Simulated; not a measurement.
## 6-layer 2H-WSSe (2H stacking) in a perpendicular field

What dipole does a perpendicular field induce in the 6-layer 2H-WSSe (2H stacking)? A positive field points along +c.

Main program and level: unnamed code; plane-wave DFT, PBE-D3(BJ), built-in PAW.

**1. Set-up**

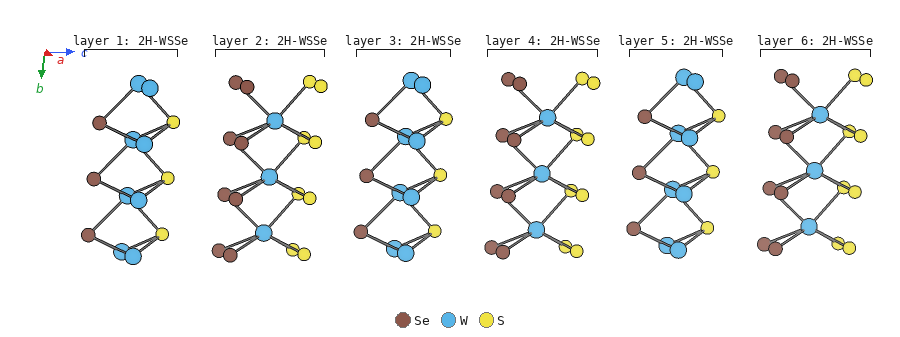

The cell as given, from the side, with the c axis across the page (selenium brown, tungsten blue, sulfur yellow). 1×3×1 cells are drawn. Bonds to atoms that aren't drawn are left out. Some periodic images of atoms are drawn too.

The cell holds 18 atoms: 6 Se, 6 W and 6 S. Cell: a = 3.250 Å, b = 3.250 Å, c = 104.779 Å, α = 90.0°, β = 90.0°, γ = 120.0°. Regions: layer 1: 2H-WSSe, 3 atoms (1 Se, 1 W and 1 S); layer 2: 2H-WSSe, 3 atoms (1 Se, 1 W and 1 S); layer 3: 2H-WSSe, 3 atoms (1 Se, 1 W and 1 S); layer 4: 2H-WSSe, 3 atoms (1 Se, 1 W and 1 S); layer 5: 2H-WSSe, 3 atoms (1 Se, 1 W and 1 S); layer 6: 2H-WSSe, 3 atoms (1 Se, 1 W and 1 S). Vacuum lies along c.

**2. Relaxation**

The starting cell is a guess, so the in-plane lattice and the atoms are relaxed first, with the slab cut off from its images along the normal.

File input.yaml:

```yaml
crystal:
  lattice:
    - [3.25, 0.0, 0.0]
    - [-1.625, 2.8145825623, 0.0]
    - [0.0, 0.0, 104.77887685]
  atoms:
    - { symbol: Se, position: [0.3333333333, 0.6666666667, 0.3240156892] }
    - { symbol: W, position: [0.0, 0.0, 0.3422514252] }
    - { symbol: S, position: [0.3333333333, 0.6666666667, 0.3584196924] }
    - { symbol: Se, position: [0.0, 0.0, 0.3875286129] }
    - { symbol: W, position: [0.3333333333, 0.6666666667, 0.4057643489] }
    - { symbol: S, position: [0.0, 0.0, 0.4219326161] }
    - { symbol: Se, position: [0.3333333333, 0.6666666667, 0.4510415366] }
    - { symbol: W, position: [0.0, 0.0, 0.4692772726] }
    - { symbol: S, position: [0.3333333333, 0.6666666667, 0.4854455397] }
    - { symbol: Se, position: [0.0, 0.0, 0.5145544603] }
    - { symbol: W, position: [0.3333333333, 0.6666666667, 0.5327901963] }
    - { symbol: S, position: [0.0, 0.0, 0.5489584634] }
    - { symbol: Se, position: [0.3333333333, 0.6666666667, 0.5780673839] }
    - { symbol: W, position: [0.0, 0.0, 0.5963031199] }
    - { symbol: S, position: [0.3333333333, 0.6666666667, 0.6124713871] }
    - { symbol: Se, position: [0.0, 0.0, 0.6415803076] }
    - { symbol: W, position: [0.3333333333, 0.6666666667, 0.6598160436] }
    - { symbol: S, position: [0.0, 0.0, 0.6759843108] }
  periodic: [true, true, false]
kpoints:
  mp_grid: { grid: [12, 12, 1] }
hamiltonian:
  xc: pbe
  dispersion: d3bj
scf:
  occupations: { method: fermi_dirac, width: 0.05 }
  convergence: { dr2_threshold: 1.0e-09 }
relax:
  f_tol: 0.004
  max_steps: 90
  cell: {}
output:
  write_potential: true
  write_density: true
  volumetric_format: npy
```

The run is started by

```bash
$ dft run input.yaml --threads 4 --pin off --max-ram 16384MiB --backend cpu --events-out ev --progress --plain --runs-dir out
```

Numbers of over 12 decimals in the logs are rounded to 6 here.

The log of the run:

```text
Warning: relax.cell: scf.convergence.dr2_threshold = 1e-9 eV is looser than the 8.19064510808e-11 eV advised for a relaxation that steers and ends on the stress (1e-10 eV for each atom of the cell: 18, times the square of relax.cell.stress_2d_tol = 0.05 N/m over 46.9 Å (the atoms' height at the walk's start and 5 Å past either face), 1.067e-2 GPa, over a crystal's default 0.05). What an SCF threshold leaves in a stress goes as its square root, and in the free energy as the threshold itself, and one threshold admits the most on a small cell: [figures from the program's tests cut] Set scf.convergence.dr2_threshold to 8.19064510808e-11 eV or tighter. [rest of the remark cut]
Engine: dft, aarch64-unknown-linux-gnu
Pseudopotentials: kind: paw
Pseudopotential: Se, paw, valence charge 16, recommended cutoff 420 eV (normal), Se.paw
Pseudopotential: W, paw, valence charge 14, recommended cutoff 420 eV (normal), W.paw
Pseudopotential: S, paw, valence charge 6, recommended cutoff 420 eV (normal), S.paw
Functional definition: PBE
  parameter kappa = 0.804
  parameter beta = 0.066725
  exchange = pbe_x(kappa = kappa, mu = beta*pi^2/3)
  correlation = pbe_c(beta = beta)
Crystal: 18 atoms, lattice volume = 958.454 Å³
Basis set: ecut = 420 eV, 19095 PW (Γ), exchange–correlation on 48×48×1440 points (8 copies of the dense FFT grid, shifted against one another)
Bands: 130, of which v1, the nominal top of the filled ones, is band 108 counted from 1 (107 counted from 0)
Symmetry: 6 space group operations
Space group: P3m1 (ITA 156), of the structure as read, at distance tolerance 9.9e-5 Å
k-points: 19 of 144 (time reversal used)
Non-local potential: Se, projectors of the file, l = 0: 2, l = 1: 2, l = 2: 3, l = 3: 1
Non-local potential: W, projectors of the file, l = 0: 3, l = 1: 2, l = 2: 2, l = 3: 1
Non-local potential: S, projectors of the file, l = 0: 2, l = 1: 2, l = 2: 2
PAW form: soft (Blöchl's): semilocal exchange-correlation on the pseudo side does not see the compensation charge
PAW one-centre angular grid: Se, 590 points (default); XC on 64 Gauss nodes
PAW one-centre angular grid: W, 590 points (default); XC on 64 Gauss nodes
PAW one-centre angular grid: S, 110 points (default); XC on 64 Gauss nodes
Initial density: superposition of atomic densities (neutral atoms: chi_scale 0, normalization atom), corrected by the library's trained network
Initial wavefunctions: pseudopotential atomic-orbital guess
Functional: x = pbe(κ = 0.804, μ = 0.219515), c = pbe(β = 0.066725)
SCF iter   1: F=—  HF=-100552.258233 eV  |F-HF|=—  |Δ(HF+E_count)|=         —  Δρ=3.54e-3  dr2=5.41e0  ethr=1.77e-3  ⟨swp⟩=10.3  Hψ=13153  notcnv=0  defer=14
preconditioner: auto → LDOS  [metal: Δε(μ)=0.091 eV  Ē_g=7.647 eV  σ=0.050 eV  W_gap=0.38  n_scr=70 (ndim 8)  ℏωp=12.5 eV  f_vac=0.616  D(μ)=2.50/eV (n_scr^D=22)  β→1.0]
SCF iter   2: F=—  HF=-100552.480694 eV  |F-HF|=—  |Δ(HF+E_count)|=   2.22e-1  Δρ=5.41e-3  dr2=1.99e0  ethr=1.77e-3  ⟨swp⟩=2.6  Hψ=3362  notcnv=0  defer=190
SCF iter   3: F=—  HF=-100552.316578 eV  |F-HF|=—  |Δ(HF+E_count)|=   1.64e-1  Δρ=3.17e-3  dr2=5.27e-1  ethr=9.23e-4  ⟨swp⟩=3.4  Hψ=3049  notcnv=0  defer=202
SCF iter   4: F=—  HF=-100552.338791 eV  |F-HF|=—  |Δ(HF+E_count)|=   2.22e-2  Δρ=3.28e-3  dr2=1.27e0  ethr=2.44e-4  ⟨swp⟩=4.0  Hψ=4742  notcnv=0  defer=226  recentre
SCF iter   5: F=—  HF=-100552.257313 eV  |F-HF|=—  |Δ(HF+E_count)|=   8.15e-2  Δρ=8.92e-4  dr2=1.27e-1  ethr=2.44e-4  ⟨swp⟩=4.3  Hψ=4937  notcnv=0  defer=227
SCF iter   6: F=—  HF=-100552.251856 eV  |F-HF|=—  |Δ(HF+E_count)|=   5.46e-3  Δρ=4.34e-4  dr2=4.01e-2  ethr=5.86e-5  ⟨swp⟩=2.7  Hψ=3651  notcnv=0  defer=218
SCF iter   7: F=—  HF=-100552.250601 eV  |F-HF|=—  |Δ(HF+E_count)|=   1.25e-3  Δρ=2.39e-4  dr2=9.16e-3  ethr=1.86e-5  ⟨swp⟩=2.7  Hψ=3132  notcnv=0  defer=218
SCF iter   8: F=—  HF=-100552.250365 eV  |F-HF|=—  |Δ(HF+E_count)|=   2.37e-4  Δρ=2.15e-4  dr2=2.91e-3  ethr=4.24e-6  ⟨swp⟩=2.7  Hψ=2895  notcnv=0  defer=218
SCF iter   9: F=—  HF=-100552.250181 eV  |F-HF|=—  |Δ(HF+E_count)|=   1.83e-4  Δρ=1.86e-4  dr2=4.12e-4  ethr=1.35e-6  ⟨swp⟩=2.8  Hψ=3051  notcnv=0  defer=218
SCF iter  10: F=—  HF=-100552.250325 eV  |F-HF|=—  |Δ(HF+E_count)|=   1.44e-4  Δρ=1.02e-4  dr2=1.98e-4  ethr=1.91e-7  ⟨swp⟩=3.1  Hψ=3884  notcnv=0  defer=218
SCF iter  11: F=—  HF=-100552.250362 eV  |F-HF|=—  |Δ(HF+E_count)|=   3.65e-5  Δρ=4.94e-5  dr2=6.91e-5  ethr=9.17e-8  ⟨swp⟩=2.6  Hψ=3305  notcnv=0  defer=218
SCF iter  12: F=—  HF=-100552.250348 eV  |F-HF|=—  |Δ(HF+E_count)|=   1.34e-5  Δρ=1.55e-5  dr2=9.08e-6  ethr=3.20e-8  ⟨swp⟩=2.9  Hψ=3549  notcnv=0  defer=217
SCF iter  13: F=—  HF=-100552.250162 eV  |F-HF|=—  |Δ(HF+E_count)|=   1.87e-4  Δρ=1.07e-5  dr2=5.52e-6  ethr=4.20e-9  ⟨swp⟩=3.0  Hψ=4180  notcnv=0  defer=218
SCF iter  14: F=—  HF=-100552.250162 eV  |F-HF|=—  |Δ(HF+E_count)|=   9.85e-9  Δρ=5.66e-6  dr2=1.34e-6  ethr=2.56e-9  ⟨swp⟩=2.7  Hψ=3452  notcnv=0  defer=218
SCF iter  15: F=—  HF=-100552.250161 eV  |F-HF|=—  |Δ(HF+E_count)|=   2.28e-8  Δρ=2.45e-6  dr2=1.04e-7  ethr=6.19e-10  ⟨swp⟩=2.9  Hψ=4412  notcnv=0  defer=218
SCF iter  16: F=—  HF=-100552.250161 eV  |F-HF|=—  |Δ(HF+E_count)|=   1.88e-8  Δρ=1.73e-6  dr2=2.92e-8  ethr=4.80e-11  ⟨swp⟩=3.6  Hψ=4427  notcnv=0  defer=218
SCF iter  17: F=—  HF=-100552.250161 eV  |F-HF|=—  |Δ(HF+E_count)|=   1.94e-8  Δρ=1.29e-6  dr2=4.75e-8  ethr=1.35e-11  ⟨swp⟩=3.1  Hψ=4797  notcnv=0  defer=218
SCF iter  18: F=—  HF=-100552.250162 eV  |F-HF|=—  |Δ(HF+E_count)|=   1.50e-8  Δρ=8.51e-7  dr2=3.83e-8  ethr=1.35e-11  ⟨swp⟩=3.0  Hψ=3779  notcnv=0  defer=218
SCF iter  19: F=—  HF=-100552.250162 eV  |F-HF|=—  |Δ(HF+E_count)|=   1.78e-9  Δρ=4.54e-7  dr2=2.23e-9  ethr=1.35e-11  ⟨swp⟩=2.8  Hψ=3402  notcnv=0  defer=218
SCF iter  20: F=—  HF=-100552.250162 eV  |F-HF|=—  |Δ(HF+E_count)|=   6.58e-9  Δρ=2.42e-7  dr2=3.99e-9  ethr=1.00e-12  ⟨swp⟩=11.8  Hψ=17764  notcnv=0
SCF iter  21: F=—  HF=-100552.250162 eV  |F-HF|=—  |Δ(HF+E_count)|=   3.75e-9  Δρ=1.88e-7  dr2=1.88e-9  ethr=1.03e-12  ⟨swp⟩=2.0  Hψ=2913  notcnv=0  defer=218
SCF iter  22: F=-100552.250162 eV  HF=-100552.250162 eV  |F-HF|=9.46e-10  |Δ(HF+E_count)|=   1.44e-9  Δρ=1.27e-7  dr2=6.59e-10  ethr=1.00e-12  ⟨swp⟩=10.3  Hψ=14161  notcnv=0
SCF 1 converged in 22 iterations: F = -100552.250162 eV  dr2 = 6.59e-10
  greatest PAW one-centre occupation: 1.000 electrons in one spin orbital (limit 2), on the Se atom at site 15 (counted from 0), in its partial waves of l = 2
[...]
relax step  15: F+E_penalty+E_count = -100555.51432404 eV  Δ(F+E_penalty+E_count) = +6.185e-6 eV  max|allowed force component| = 1.945e-3 eV/Å  Δτ_max = 0.0068 Å  P = -0.035 N/m  Ω = 938.729 Å³  energy of the carried Pulay correction = +1.071e-3 eV  fix = [c, alpha, beta]  reactions: c -0.000 N/m  (12 SCF iters, accepted)
Initial wavefunctions: pseudopotential atomic-orbital guess (no wavefunctions were taken with the density)
iter 1 solved again at ethr=2.54e-7 eV; its pass at ethr=3.10e-3 eV (dr2=5.49e-4 eV) is discarded
SCF iter   1: F=—  HF=-100555.513275 eV  |F-HF|=—  |Δ(HF+E_count)|=         —  Δρ=2.03e-5  dr2=5.64e-7  ethr=2.54e-7  ⟨swp⟩=7.1  Hψ=25605  notcnv=0
preconditioner: auto → LDOS  [insulator: Δε(μ)=0.156 eV  Ē_g=8.444 eV  σ=0.050 eV  W_gap=0.64  n_scr=70 (ndim 8)  ℏωp=12.6 eV  f_vac=0.639  D(μ)=0.65/eV (n_scr^D=10)  ε∞_Penn≈3.2  β→1.0]
SCF iter   2: F=—  HF=-100555.513085 eV  |F-HF|=—  |Δ(HF+E_count)|=   1.90e-4  Δρ=2.65e-6  dr2=9.38e-8  ethr=2.61e-10  ⟨swp⟩=5.4  Hψ=8247  notcnv=0
SCF iter   3: F=—  HF=-100555.513085 eV  |F-HF|=—  |Δ(HF+E_count)|=   6.53e-9  Δρ=2.24e-6  dr2=4.17e-7  ethr=4.34e-11  ⟨swp⟩=3.5  Hψ=5639  notcnv=0  recentre
SCF iter   4: F=—  HF=-100555.513085 eV  |F-HF|=—  |Δ(HF+E_count)|=   5.50e-9  Δρ=2.08e-6  dr2=4.46e-7  ethr=4.34e-11  ⟨swp⟩=4.1  Hψ=5360  notcnv=0
SCF iter   5: F=—  HF=-100555.513085 eV  |F-HF|=—  |Δ(HF+E_count)|=   3.92e-8  Δρ=7.75e-7  dr2=3.12e-8  ethr=4.34e-11  ⟨swp⟩=3.2  Hψ=4243  notcnv=0
SCF iter   6: F=-100555.513085 eV  HF=-100555.513085 eV  |F-HF|=1.38e-9  |Δ(HF+E_count)|=   2.50e-9  Δρ=3.34e-7  dr2=5.42e-10  ethr=1.00e-12  ⟨swp⟩=17.3  Hψ=24819  notcnv=0
SCF 16 converged in 6 iterations: F = -100555.513085 eV  dr2 = 5.42e-10
relax step  16: F+E_penalty+E_count = -100555.51308527 eV  Δ(F+E_penalty+E_count) = +1.239e-3 eV  max|allowed force component| = 2.004e-3 eV/Å  Δτ_max = 0.0000 Å  P = -0.019 N/m  Ω = 938.729 Å³  fix = [c, alpha, beta]  reactions: c -0.000 N/m  stress off target by 1.89e-2 N/m on what of the cell is left free  SCF on the basis re-selected at this cell (its energy is not comparable with the rows above)  (6 SCF iters)
basis re-selected at this cell: Δ(F+E_penalty+E_count) = +1.239e-3 eV, ΔP = +0.016 N/m vs the last step (what re-selecting the basis moved, of the pressure what is left beyond the Pulay correction that the steps carried, after the strain that the cell walked since its last selection, with what the two solves' SCF thresholds leave and, on support functions, any second-order correction that the steps lacked; it is no m [...]
WARN: The output density's exchange-correlation potential varies sharply where the density is thin. Do not read a vacuum level from v_tot or v_xc, or from such a field of the output density. On a cell that repeats whose density bears no net charge and no dipole along the vacuum's axis use v_es (v_loc + v_h of the components); under efield.dipole_correction with no amplitude use v_es + v_field, which holds any externa [...]
SCF converged after 6 iterations
Free energy (F): -100555.513085 eV
Harris-Foulkes:  -100555.513085 eV  (|F-HF|=1.38e-9)
Internal energy: -100555.507267 eV  (E = F + TS)
E sigma→0 (E₀):  -100555.510176 eV
Entropy (-TS):   -0.005818 eV (-0.323 meV/atom)
Fermi energy:    -4.525956 eV
--- Per-component energies (eV) ---
  E_band       = -6859.102769
  E_kinetic    = 4071.077915
  E_local      = -6540416.271929  (includes V_loc(G=0)·N_el)
  E_nonlocal   = -3397.954309
  E_hartree    = 3267455.250214
  E_xc         = -2817.813877
  E_vxc        = -2557.862303  (∫ρ·V_xc dr)
  E_paw        = -66445.742285  (= ΣΔE_a)
  E_vpaw       = 531.407142  (= ΣTr[D̂ρ^β])
  E_aug_tail   = -0.003978  (compensation charges beyond the density's cutoff)
  E_ewald      = 3241003.753121
  E_disp       = -7.802140  (pairwise vdW)
  E_smearing   = -0.005818  (= −TS)
  E_closure    = -0.000000  (closes the sum)
  Σ components = -100555.513085   (vs F -100555.513085, Δ=0.00e0)
--- Forces (eV/Å), atoms counted from 1 ---
  atom   1  Se     0.00000000     0.00000000    -0.00166985
  atom   2  W      0.00000000     0.00000000     0.00042060
  atom   3  S     -0.00000000     0.00000000     0.00053494
  atom   4  Se     0.00000000     0.00000000    -0.00009445
  atom   5  W      0.00000000     0.00000000     0.00002179
  atom   6  S      0.00000000     0.00000000    -0.00024102
  atom   7  Se     0.00000000     0.00000000     0.00061978
  atom   8  W      0.00000000     0.00000000    -0.00000375
  atom   9  S      0.00000000     0.00000000     0.00036923
  atom  10  Se    -0.00000000     0.00000000    -0.00200379
  atom  11  W      0.00000000     0.00000000     0.00032418
  atom  12  S      0.00000000    -0.00000000     0.00054231
  atom  13  Se     0.00000000     0.00000000     0.00073819
  atom  14  W      0.00000000     0.00000000     0.00035549
  atom  15  S     -0.00000000     0.00000000    -0.00073402
  atom  16  Se     0.00000000     0.00000000     0.00152868
  atom  17  W      0.00000000     0.00000000    -0.00029947
  atom  18  S      0.00000000    -0.00000000    -0.00040801
  max |Σ_I F_I| component: 8.44e-7 eV/Å
--- 2D stress c σ (N/m, compression-positive) ---
       -0.018895       0.000000       0.000000
        0.000000      -0.018895       0.000000
        0.000000       0.000000      -0.000000
  P = ½ c Tr σ = -0.0189 N/m
--- Band table (eV; the first three rows and the last of 19) ---
  k-point 0: bands = [... 104 lower, -5.3206, -5.1008, -4.8351, -4.4617, -3.2024, -3.2024, -2.9287, -2.9287, ... 18 higher]
  k-point 1: bands = [... 104 lower, -5.3977, -5.1940, -4.9718, -4.6229, -3.3545, -3.2595, -3.1685, -2.9641, ... 18 higher]
  k-point 2: bands = [... 104 lower, -5.8125, -5.5764, -5.3486, -5.0302, -3.9436, -3.5340, -3.4059, -3.2834, ... 18 higher]
  k-point 18: bands = [... 104 lower, -5.5777, -5.3306, -5.0736, -4.6575, -4.3160, -3.9804, -3.7244, -3.4789, ... 18 higher]
  the weakly bound empty levels are not read free of the cell's end (no_gap_told)
--- Relaxed structure (15 steps of the walk, 12 accepted, 1 SCFs on fresh bases) ---
  F+E_penalty+E_count = -100555.51308527 eV   max|allowed force component| = 2.004e-3 eV/Å   (the final SCF, on the basis selected at the relaxed cell)
  cell:  # Å, volume = 938.7290 Å³
    - [3.216384, -2.488059354673552e-18, 0]
    - [-1.608192, 2.785471, 0]
    - [0, 0, 104.77887685]
  atoms:
    - { symbol: Se, position: [0.333333, 0.666667, 0.335913] }
    - { symbol: W, position: [-2.4069822931138653e-17, -2.7755575615628914e-17, 0.352338] }
    - { symbol: S, position: [0.333333, 0.666667, 0.367055] }
    - { symbol: Se, position: [-1.8791989037494045e-17, -2.775557561562891e-17, 0.395404] }
    - { symbol: W, position: [0.333333, 0.666667, 0.411811] }
    - { symbol: S, position: [-1.0926787252559176e-17, -2.775557561562892e-17, 0.426512] }
    - { symbol: Se, position: [0.333333, 0.666667, 0.454821] }
    - { symbol: W, position: [-4.646350145275794e-18, -2.775557561562891e-17, 0.471224] }
    - { symbol: S, position: [0.333333, 0.666667, 0.485924] }
    - { symbol: Se, position: [7.420341496371253e-19, -2.775557561562891e-17, 0.514243] }
    - { symbol: W, position: [0.333333, 0.666667, 0.530646] }
    - { symbol: S, position: [8.624357812200672e-18, -2.775557561562891e-17, 0.545344] }
    - { symbol: Se, position: [0.333333, 0.666667, 0.573648] }
    - { symbol: W, position: [1.4915616293359383e-17, -2.7755575615628907e-17, 0.590052] }
    - { symbol: S, position: [0.333333, 0.666667, 0.604742] }
    - { symbol: Se, position: [2.0473147873693974e-17, -2.7755575615628907e-17, 0.633001] }
    - { symbol: W, position: [0.333333, 0.666667, 0.649398] }
    - { symbol: S, position: [2.829632660722646e-17, -2.7755575615628907e-17, 0.664126] }
```

Wall time 44 min (4 threads of Arm Neoverse V1, shared host); peak memory 3.7 GiB.

Relaxation path:

```csv
step,energy less that of the first step (eV),largest force component (eV/Å),volume (Å³)
1,0.0000,2.6770,958.45
2,-2.9752,1.0329,933.23
3,-3.1186,0.1572,941.62
4,-3.1582,0.1235,932.18
5,-3.2027,0.0864,938.15
6,-3.2401,0.0339,936.94
7,-3.2592,0.0236,937.90
8,-3.2521,0.0709,940.09
9,-3.2629,0.0184,938.13
10,-3.2612,0.0431,939.25
11,-3.2636,0.0205,938.88
12,-3.2633,0.0271,938.44
13,-3.2642,0.0122,938.61
14,-3.2642,0.0039,938.62
15,-3.2642,0.0019,938.73
16*,-3.2629,0.0020,938.73
```

Relaxation steps marked * repeat the geometry before them on a plane-wave basis chosen anew for their cell, so energy and pressure can jump there. Relaxation steps 8, 10, 12 were tried and not accepted.

The run keeps the 6 symmetry operations that it works with, so distortions that break them were not tested.

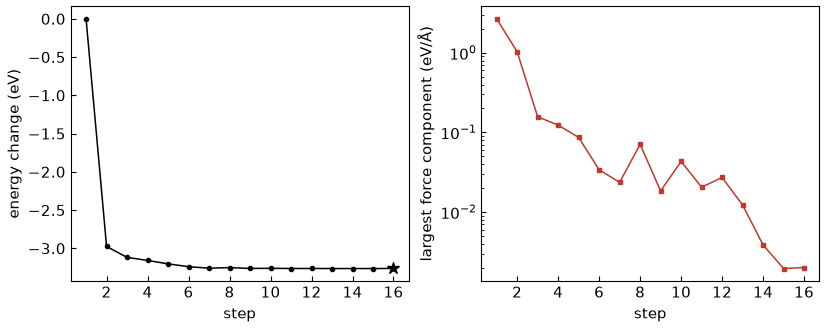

Energy and largest force along the relaxation. Stars mark steps on a basis chosen anew.

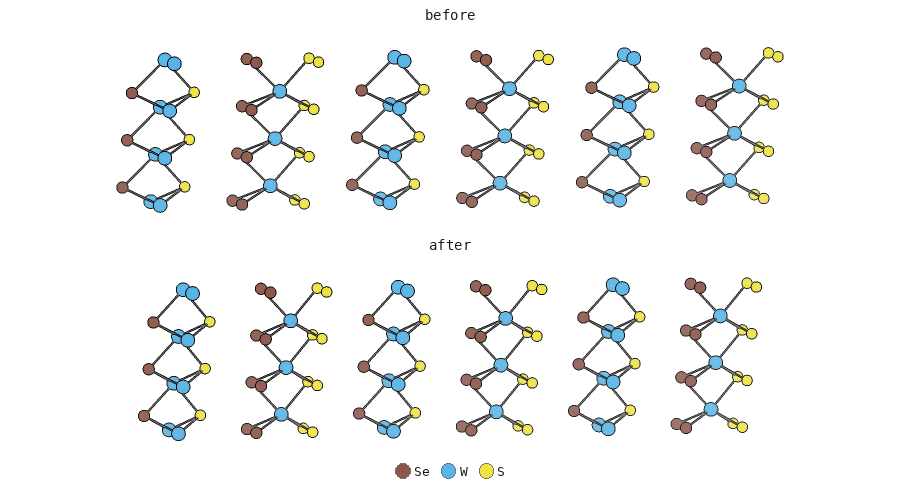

Before and after, at one scale. Bonds to atoms that aren't drawn are left out.

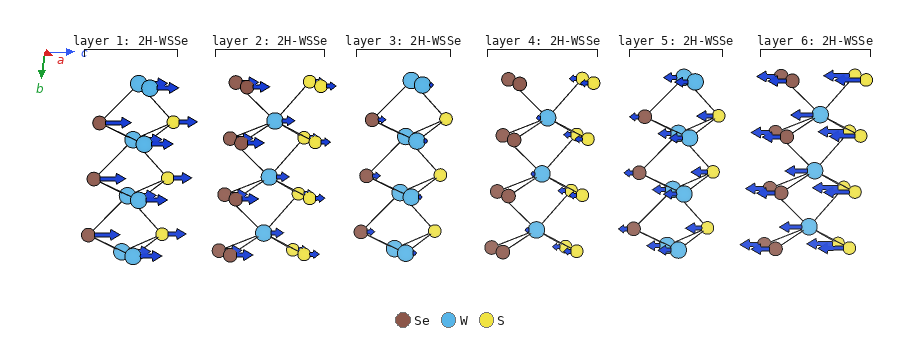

Displacements in the relaxation, scaled, measured against the changing cell; the longest in the cell stands for 1.25 Å. Bonds to atoms that aren't drawn are left out. 1×3×1 cells are drawn. Some periodic images of atoms are drawn too.

```csv
cell as run,before,after,change
a (Å),3.250,3.216,-1.0 %
b (Å),3.250,3.216,-1.0 %
```

The atoms that moved most (Å, along periodic axes as changes of fractional coordinates times the final cell, across vacuum about the mean position):

```csv
atom,dx,dy,dz,length
Se1,0.000,0.000,1.247,1.247
S18,0.000,0.000,-1.242,1.242
W17,0.000,0.000,-1.092,1.092
W2,0.000,0.000,1.057,1.057
S3,0.000,0.000,0.905,0.905
Se16,0.000,0.000,-0.899,0.899
Se4,0.000,0.000,0.825,0.825
S15,0.000,0.000,-0.810,0.810
```

Final coordinates:

```cif
data_structure
_symmetry_space_group_name_H-M 'P 1'
_symmetry_Int_Tables_number 1
_cell_length_a 3.2164
_cell_length_b 3.2164
_cell_length_c 104.7789
_cell_angle_alpha 90.000
_cell_angle_beta 90.000
_cell_angle_gamma 120.000
_cell_volume 938.73
loop_
_atom_site_label
_atom_site_type_symbol
_atom_site_fract_x
_atom_site_fract_y
_atom_site_fract_z
_atom_site_occupancy
Se1 Se 0.33333 0.66667 0.33591 1
W2 W 0.00000 0.00000 0.35234 1
S3 S 0.33333 0.66667 0.36706 1
Se4 Se 0.00000 0.00000 0.39540 1
W5 W 0.33333 0.66667 0.41181 1
S6 S 0.00000 0.00000 0.42651 1
Se7 Se 0.33333 0.66667 0.45482 1
W8 W 0.00000 0.00000 0.47122 1
S9 S 0.33333 0.66667 0.48592 1
Se10 Se 0.00000 0.00000 0.51424 1
W11 W 0.33333 0.66667 0.53065 1
S12 S 0.00000 0.00000 0.54534 1
Se13 Se 0.33333 0.66667 0.57365 1
W14 W 0.00000 0.00000 0.59005 1
S15 S 0.33333 0.66667 0.60474 1
Se16 Se 0.00000 0.00000 0.63300 1
W17 W 0.33333 0.66667 0.64940 1
S18 S 0.00000 0.00000 0.66413 1
```

This step gave:

```
energy at zero smearing : -100555.5102 eV
```

The lattice constant a goes from 3.250 to 3.216 Å.

(Part 1 of 3 ends here.)

[Logs are printed without paths, hosts, clocks, repeated set-up lines and the standing remarks that a program may print on its own settings, such as how far it seeks lower states.]

[Hosts, paths, dates, database ids (printed as entryN), source tags and the programs' standing remarks are cut or masked in the printed files.]

[Maps of the electrostatic potential energy from the program leave out the sawtooth potential of an applied field or a dipole correction, so their vacuum need not be flat; planar profiles and work functions include it.]
